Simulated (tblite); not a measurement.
Geometry relaxation, with input and output: CH$_{10}$O$_{2}$Si$_{3}$ (part 1 of 3)

System: CH$_{10}$O$_{2}$Si$_{3}$, SMILES C[SiH2]O[SiH2]O[SiH3].
Method: GFN2-xTB geometry optimisation, gas phase (tblite 0.8.0).

It belongs to a series of runs on one base structure; here: H on Si replaced by CH3.

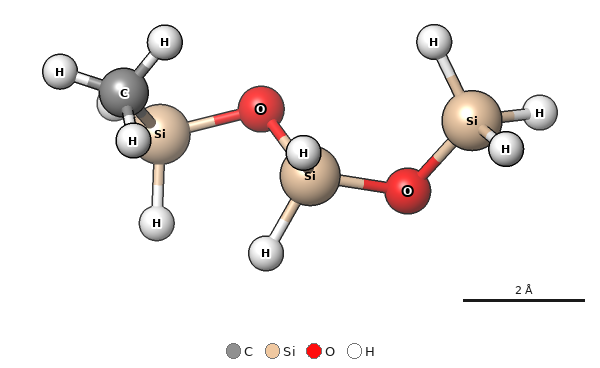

Fig. 1: The input geometry (ball-and-stick view, seen at a tilt).

## Input file
```
{"job": {"kind": "relax", "xc": "GFN2-xTB", "basis": "xTB"}, "charge": 0, "multiplicity": 1}
C     -2.643900     0.438900     0.402800
Si    -1.798900    -1.161000     0.038500
O     -0.235100    -0.756500    -0.589800
Si     0.703800    -0.323600     0.779200
O      2.372200    -0.591100     0.518500
Si     3.129500     0.779300    -0.217100
H     -3.744000     0.414600     0.233700
H     -2.385300     0.708700     1.462000
H     -2.165800     1.217200    -0.230100
H     -2.559800    -1.967800    -0.895000
H     -1.554800    -1.974000     1.247600
H      0.261400    -1.276900     1.843900
H      0.416300     1.048000     1.245000
H      4.273600     0.228500    -0.994100
H      2.240000     1.521000    -1.110500
H      3.683200     1.703500     0.789000
```

The first line tells a small driver script what to run in tblite; the rest is the geometry in Å.

Hardware: 1 CPU thread, shared host.

Command:
```bash
OMP_NUM_THREADS=1 python <driver script> task.json out
```

## Output
```
step      E/eV     max force
  0    -564.01051    3.106
  1    -564.38564    2.152
  2    -564.65169    1.178
  3    -564.72550    0.930
  4    -564.85036    0.924
  5    -564.89488    0.826
  6    -565.09111    0.646
  7    -565.11774    0.509
  8    -565.18931    0.516
  9    -565.23590    0.648
 10    -565.28947    0.685
 11    -565.33311    0.528
 12    -565.36825    0.359
 13    -565.38802    0.284
 14    -565.40295    0.308
 15    -565.41904    0.374
 16    -565.43618    0.365
 17    -565.45339    0.340
 18    -565.46608    0.347
 19    -565.47807    0.317
 20    -565.48879    0.277
 21    -565.50019    0.297
 22    -565.50809    0.213
 23    -565.51229    0.135
 24    -565.51476    0.109
 25    -565.51791    0.180
 26    -565.52255    0.237
 27    -565.52733    0.196
 28    -565.53026    0.115
 29    -565.53155    0.091
 30    -565.53239    0.095
 31    -565.53356    0.138
 32    -565.53572    0.151
 33    -565.53871    0.106
 34    -565.54072    0.082
 35    -565.54225    0.091
 36    -565.54352    0.097
 37    -565.54505    0.098
 38    -565.54718    0.092
 39    -565.54973    0.103
 40    -565.55179    0.102
 41    -565.55310    0.118
 42    -565.55422    0.111
 43    -565.55563    0.103
 44    -565.55852    0.125
 45    -565.56078    0.147
 46    -565.56409    0.220
 47    -565.56762    0.222
 48    -565.57105    0.137
 49    -565.57307    0.084
 50    -565.57398    0.086
 51    -565.57412    0.120
 52    -565.57519    0.084
 53    -565.57609    0.084
 54    -565.57752    0.082
 55    -565.57885    0.091
 56    -565.58040    0.093
 57    -565.58192    0.067
 58    -565.58308    0.057
 59    -565.58347    0.107
 60    -565.58410    0.053
 61    -565.58444    0.049
 62    -565.58488    0.041
 63    -565.58511    0.038
 64    -565.58561    0.044
 65    -565.58606    0.044
 66    -565.58662    0.049
 67    -565.58706    0.048
 68    -565.58734    0.035
 69    -565.58750    0.038
 70    -565.58767    0.039
 71    -565.58794    0.050
 72    -565.58836    0.065
 73    -565.58887    0.063
 74    -565.58938    0.046
 75    -565.58980    0.049
 76    -565.59019    0.064
 77    -565.59059    0.055
 78    -565.59125    0.073
 79    -565.59198    0.048
 80    -565.59232    0.061
 81    -565.59255    0.044
 82    -565.59277    0.038
 83    -565.59300    0.034
 84    -565.59319    0.028
 85    -565.59336    0.028
 86    -565.59349    0.025
 87    -565.59364    0.028
 88    -565.59385    0.035
 89    -565.59412    0.043
 90    -565.59434    0.043
 91    -565.59443    0.020
 92    -565.59454    0.024
 93    -565.59460    0.021
 94    -565.59477    0.015
 95    -565.59485    0.015
 96    -565.59491    0.016
 97    -565.59495    0.017
 98    -565.59500    0.020
 99    -565.59509    0.024
100    -565.59525    0.036
101    -565.59551    0.052
102    -565.59587    0.058
103    -565.59633    0.048
104    -565.59676    0.047
105    -565.59708    0.037
106    -565.59734    0.053
107    -565.59775    0.055
108    -565.59833    0.067
109    -565.59970    0.106
110    -565.60067    0.078
111    -565.60138    0.063
112    -565.60204    0.064
113    -565.60267    0.076
114    -565.60386    0.080
115    -565.60589    0.102
116    -565.60729    0.147
117    -565.60813    0.163
118    -565.60940    0.164
119    -565.61022    0.066
120    -565.61125    0.080
121    -565.61205    0.108
122    -565.61302    0.107
123    -565.61444    0.064
124    -565.61515    0.100
125    -565.61612    0.084
126    -565.61746    0.061
127    -565.61954    0.089
128    -565.62103    0.138
129    -565.62258    0.155
130    -565.62428    0.110
131    -565.62014    0.307
132    -565.62618    0.188
133    -565.62685    0.060
134    -565.62820    0.066
135    -565.62936    0.147
136    -565.63079    0.076
137    -565.63239    0.056
138    -565.63416    0.057
139    -565.63465    0.056
140    -565.63513    0.057
141    -565.63565    0.075
142    -565.63608    0.066
143    -565.63653    0.049
144    -565.63707    0.067
145    -565.63763    0.067
146    -565.63810    0.059
147    -565.63849    0.056
148    -565.63889    0.060
149    -565.63944    0.055
150    -565.64006    0.068
151    -565.64057    0.051
152    -565.64085    0.051
153    -565.64099    0.044
154    -565.64107    0.021
155    -565.64113    0.017
156    -565.64119    0.018
157    -565.64125    0.028
158    -565.64134    0.032
159    -565.64145    0.028
160    -565.64156    0.029
161    -565.64166    0.021
162    -565.64172    0.017
163    -565.64178    0.016
164    -565.64186    0.026
165    -565.64199    0.041
166    -565.64217    0.048
167    -565.64240    0.042
168    -565.64265    0.031
169    -565.64291    0.030
170    -565.64317    0.039
171    -565.64342    0.041
172    -565.64365    0.037
173    -565.64384    0.039
174    -565.64405    0.046
175    -565.64429    0.034
176    -565.64477    0.038
177    -565.64498    0.035
178    -565.64531    0.037
179    -565.64549    0.031
180    -565.64565    0.039
181    -565.64581    0.032
182    -565.64598    0.033
183    -565.64629    0.034
184    -565.64641    0.028
185    -565.64659    0.024
186    -565.64672    0.020
187    -565.64678    0.020
188    -565.64683    0.016
189    -565.64685    0.011
190    -565.64687    0.010
191    -565.64689    0.013
192    -565.64690    0.011
193    -565.64692    0.008
```

## Trajectory as extended XYZ (Å, eV, eV/Å), 30 of the 194 frames kept, from step=0 to step=193
```
16
Properties=species:S:1:pos:R:3:forces:R:3 step=0 energy=-564.01051
C    -2.6439    0.4389    0.4028   -0.1170   1.3210   0.5960
Si   -1.7989   -1.1610    0.0385    1.2790  -0.8420  -0.8880
O    -0.2351   -0.7565   -0.5898   -0.4240   0.1210   2.8070
Si    0.7038   -0.3236    0.7792    0.7530  -1.3670  -0.8960
O     2.3722   -0.5911    0.5185   -1.5920   2.5590  -0.7500
Si    3.1295    0.7793   -0.2171    0.3760  -1.4270   0.2210
H    -3.7440    0.4146    0.2337    0.9900   0.2100   0.3250
H    -2.3853    0.7087    1.4620   -0.6770  -0.0390  -0.9290
H    -2.1658    1.2172   -0.2301   -0.6460  -0.3360   0.3660
H    -2.5598   -1.9678   -0.8950    0.2330  -0.0620  -0.3640
H    -1.5548   -1.9740    1.2476   -0.3700   0.0480  -0.2870
H     0.2614   -1.2769    1.8439    0.8860   0.4780  -0.3100
H     0.4163    1.0480    1.2450    0.1070  -0.2970  -0.3300
H     4.2736    0.2285   -0.9941   -0.4810  -0.0160   0.3140
H     2.2400    1.5210   -1.1105   -0.0240  -0.0880   0.0790
H     3.6832    1.7035    0.7890   -0.2920  -0.2620   0.0460
16
Properties=species:S:1:pos:R:3:forces:R:3 step=7 energy=-565.11774
C    -2.6285    0.4779    0.4119   -0.2480  -0.0840   0.0130
Si   -1.8489   -1.2060    0.0184    0.1070   0.1010  -0.0450
O    -0.2860   -0.8459   -0.3303    0.1340  -0.0780   0.1580
Si    0.7096   -0.3513    0.8525    0.0770   0.0320   0.1190
O     2.2406   -0.3301    0.3499   -0.0070  -0.2750   0.0230
Si    3.2017    0.8206   -0.2874   -0.2050  -0.2300   0.1420
H    -3.6976    0.4443    0.2790   -0.3580   0.0300  -0.1070
H    -2.4726    0.7617    1.4498    0.1850  -0.0010  -0.0410
H    -2.2440    1.2712   -0.2270    0.0460  -0.1220   0.0710
H    -2.4206   -1.9839   -1.0895    0.2330   0.2510   0.0510
H    -1.7081   -2.0281    1.2169   -0.3610  -0.1330   0.0850
H     0.5929   -1.3190    1.9583    0.2890   0.3150  -0.2250
H     0.3994    1.0475    1.1775   -0.1450  -0.2310   0.1060
H     4.2605    0.0858   -0.9769   -0.0720   0.0710   0.0840
H     2.2685    1.5348   -1.1391    0.2090   0.3510  -0.3030
H     3.6256    1.6294    0.8597    0.1160   0.0050  -0.1300
16
Properties=species:S:1:pos:R:3:forces:R:3 step=13 energy=-565.38802
C    -2.7205    0.4622    0.4094    0.0770   0.0960   0.0360
Si   -1.8971   -1.2168    0.0516   -0.0920  -0.0190  -0.2050
O    -0.2912   -0.9757   -0.0950   -0.1110  -0.0490   0.0290
Si    0.7549   -0.3455    0.9506    0.1520  -0.1320  -0.0400
O     2.1805   -0.3037    0.2133   -0.0620   0.0430  -0.0900
Si    3.1742    0.8377   -0.3472    0.2450  -0.1290   0.0630
H    -3.7996    0.4831    0.2822    0.0700  -0.1310   0.0410
H    -2.4889    0.7809    1.4242   -0.1380  -0.1440   0.1090
H    -2.3059    1.2463   -0.2165    0.0140  -0.0450  -0.2570
H    -2.1750   -1.8531   -1.2399   -0.0880   0.1280   0.1150
H    -2.0507   -2.1157    1.1939   -0.1500  -0.0440   0.0320
H     1.0140   -1.2578    2.0454   -0.1330   0.0120   0.1870
H     0.2920    1.0015    1.2214    0.0070   0.1240   0.2420
H     4.2126    0.0033   -0.9237    0.1350   0.0410  -0.1440
H     2.4600    1.6960   -1.2797    0.0320   0.1090  -0.0900
H     3.6330    1.5662    0.8337    0.0420   0.1400  -0.0290
16
Properties=species:S:1:pos:R:3:forces:R:3 step=20 energy=-565.48879
C    -2.7395    0.4566    0.4015   -0.0500  -0.1050   0.0010
Si   -1.9401   -1.2287    0.0596   -0.0180  -0.1220  -0.1580
O    -0.3209   -1.0572    0.0799   -0.0420  -0.0910   0.0420
Si    0.7917   -0.3572    1.0067    0.1650  -0.1000  -0.0610
O     2.1211   -0.2419    0.0979   -0.0410   0.1170   0.0450
Si    3.2294    0.8363   -0.3874    0.0760   0.0210  -0.0160
H    -3.8177    0.4413    0.2892   -0.0550  -0.0310  -0.0860
H    -2.5401    0.7503    1.4318    0.0790   0.1320  -0.1380
H    -2.3415    1.2079   -0.2789   -0.0370   0.0220   0.1790
H    -2.1285   -1.7497   -1.3007   -0.0830   0.0490   0.1700
H    -2.2912   -2.1518    1.1458   -0.0110  -0.0260  -0.0890
H     1.1367   -1.1989    2.1404   -0.0190  -0.0400   0.0060
H     0.2893    0.9555    1.3505    0.0180   0.2380   0.1400
H     4.2660   -0.0171   -0.9716   -0.0790   0.1090   0.0530
H     2.6168    1.7711   -1.3389    0.0560  -0.0880   0.0110
H     3.6607    1.5924    0.7979    0.0390  -0.0870  -0.0980
16
Properties=species:S:1:pos:R:3:forces:R:3 step=27 energy=-565.52733
C    -2.7586    0.4403    0.3897   -0.0590   0.0170  -0.0110
Si   -1.9607   -1.2481    0.0553    0.0540   0.0720   0.1740
O    -0.3432   -1.1266    0.2246    0.0350   0.1030   0.0460
Si    0.8081   -0.3491    1.0495   -0.0610   0.0530   0.0450
O     2.0642   -0.1444    0.0562    0.0150  -0.0030  -0.0070
Si    3.2572    0.8495   -0.4122   -0.1320   0.0850  -0.0910
H    -3.8362    0.4050    0.2689   -0.0430  -0.0090  -0.0260
H    -2.5601    0.7708    1.4065    0.0260  -0.0160  -0.0010
H    -2.3801    1.2088   -0.2798    0.0190  -0.0340  -0.0090
H    -2.1377   -1.7079   -1.3140    0.0030  -0.0370  -0.0960
H    -2.4134   -2.2066    1.0699    0.0170  -0.0200  -0.0480
H     1.2270   -1.1929    2.1627    0.0080   0.0030  -0.0780
H     0.3271    0.9748    1.4484    0.0080  -0.0880   0.0110
H     4.2799   -0.0205   -0.9770   -0.0060  -0.0550   0.0020
H     2.7033    1.7874   -1.4003    0.0610  -0.0920   0.0830
H     3.7155    1.5683    0.7754    0.0550   0.0230   0.0060
16
Properties=species:S:1:pos:R:3:forces:R:3 step=33 energy=-565.53871
C    -2.7851    0.4374    0.3842    0.0180  -0.0490  -0.0180
Si   -1.9672   -1.2454    0.0711   -0.0290   0.0360  -0.0610
O    -0.3637   -1.1136    0.3209   -0.0030  -0.0070  -0.0320
Si    0.8233   -0.3316    1.0813   -0.0140   0.0100   0.0640
O     2.0267   -0.0960    0.0299   -0.0280   0.0350   0.0220
Si    3.2553    0.8565   -0.4282    0.0600  -0.0750   0.0450
H    -3.8631    0.3921    0.2551    0.0460   0.0340   0.0200
H    -2.5774    0.7727    1.3986   -0.0600   0.0260  -0.0440
H    -2.3962    1.1908   -0.2980   -0.0430  -0.0140   0.0410
H    -2.1017   -1.6787   -1.3187    0.0460   0.0030  -0.0160
H    -2.4690   -2.2467    1.0123    0.0350  -0.0300   0.0500
H     1.3133   -1.1969    2.1468   -0.0040   0.0110  -0.0440
H     0.3233    0.9697    1.5124    0.0340   0.0060   0.0490
H     4.2569   -0.0533   -0.9675    0.0090  -0.0710  -0.0270
H     2.7569    1.7916   -1.4279   -0.0590   0.0610  -0.0540
H     3.7600    1.5601    0.7512   -0.0090   0.0250   0.0060
16
Properties=species:S:1:pos:R:3:forces:R:3 step=40 energy=-565.55179
C    -2.8212    0.4218    0.3702   -0.0230   0.0500   0.0100
Si   -1.9713   -1.2486    0.0717   -0.0030   0.0270  -0.0320
O    -0.3887   -1.0739    0.4144   -0.0080  -0.0060  -0.0240
Si    0.8263   -0.2965    1.1328    0.0050   0.0060  -0.0170
O     1.9630    0.0056    0.0256    0.0180   0.0370  -0.0030
Si    3.2675    0.8409   -0.4484    0.0080  -0.0010   0.0170
H    -3.8971    0.3883    0.2377   -0.0370  -0.0820  -0.0480
H    -2.6346    0.7878    1.3763    0.0320  -0.0440   0.0500
H    -2.4326    1.1713   -0.3141    0.0070   0.0180  -0.0370
H    -2.0226   -1.6469   -1.3381    0.0230   0.0160   0.0440
H    -2.4756   -2.3029    0.9599    0.0420   0.0670  -0.0030
H     1.4083   -1.2156    2.0950   -0.0140  -0.0440   0.0780
H     0.3478    0.9790    1.6565    0.0150  -0.0230   0.0280
H     4.2107   -0.1504   -0.9675   -0.0730   0.0360   0.0210
H     2.7971    1.7887   -1.4551    0.0140  -0.0020  -0.0520
H     3.8155    1.5604    0.7070   -0.0060  -0.0520  -0.0340
16
Properties=species:S:1:pos:R:3:forces:R:3 step=47 energy=-565.56762
C    -2.8709    0.4143    0.3478    0.0410  -0.0200  -0.0350
Si   -1.9554   -1.2157    0.0585    0.1350  -0.1720  -0.0400
O    -0.3916   -1.0024    0.4537    0.0170   0.0730   0.0350
Si    0.8332   -0.2718    1.2009    0.0870   0.0250  -0.0580
O     1.9018    0.1394    0.0596   -0.0090   0.0030   0.0510
Si    3.2601    0.8348   -0.4797   -0.0270  -0.0250   0.0190
H    -3.9394    0.3282    0.1849   -0.0280   0.0030   0.0390
H    -2.6992    0.7715    1.3597   -0.0790   0.0120   0.0160
H    -2.4918    1.1719   -0.3313   -0.0210   0.0840  -0.0210
H    -1.9289   -1.6109   -1.3541   -0.0320   0.0260   0.0620
H    -2.4100   -2.3016    0.9356   -0.0440   0.0670  -0.0290
H     1.4345   -1.2648    2.0775    0.0120  -0.0260   0.0130
H     0.4095    0.9609    1.8610   -0.0490  -0.0530  -0.0270
H     4.1098   -0.2509   -0.9694   -0.0340   0.0380  -0.0080
H     2.8431    1.7703   -1.5241    0.0150  -0.0370   0.0040
H     3.8876    1.5357    0.6429    0.0160   0.0010  -0.0190
```

Run time: the GFN2-xTB geometry optimisation behind this (16 atoms in its input) took 2.4 s (wall time) on one thread of Arm Neoverse N1, with a peak memory of 0.18 GiB. The machine was shared, so the time is rough.
